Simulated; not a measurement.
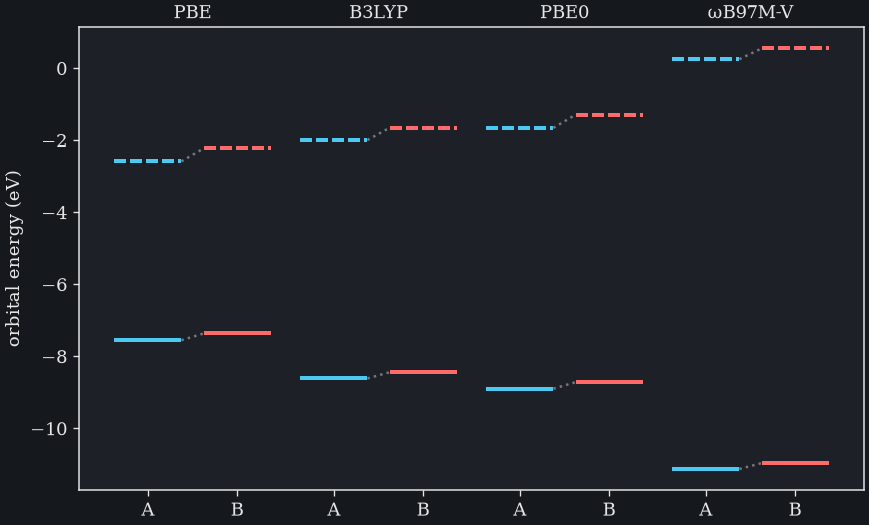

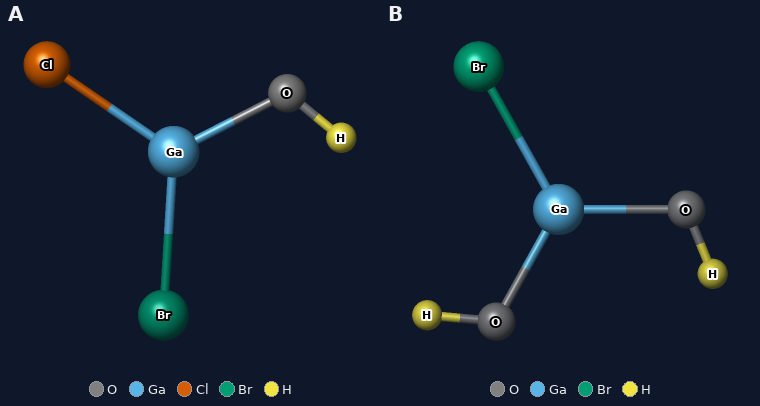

One change: A, GaHOBrCl (SMILES [OH][Ga]([Cl])[Br]), becomes B, GaH₂O₂Br (SMILES [OH][Ga]([OH])[Br]). Cl on Ga is replaced by OH. HOMO (solid) and LUMO (dashed) computed in def2-TZVPP at PBE0-D4/def2-TZVP geometries, both minima by their frequencies, gas phase. Empty levels above zero depend strongly on the basis.

What does the change do to HOMO and LUMO?

Answer. PBE: the HOMO rises by 0.19 eV, the LUMO rises by 0.36 eV, and the separation goes from 4.97 to 5.14 eV. B3LYP: the HOMO rises by 0.17 eV, the LUMO rises by 0.34 eV, and the separation goes from 6.62 to 6.79 eV. PBE0: the HOMO rises by 0.18 eV, the LUMO rises by 0.37 eV, and the separation goes from 7.24 to 7.43 eV. ωB97M-V: the HOMO rises by 0.16 eV, the LUMO rises by 0.30 eV, and the separation goes from 11.38 to 11.51 eV.

Do the functionals agree on the effect?

Answer. They agree on the direction for both levels; the HOMO shift lies between 0.16 and 0.19 eV and the LUMO shift between 0.30 and 0.37 eV, while the separations themselves differ by up to 6.4 eV between functionals.
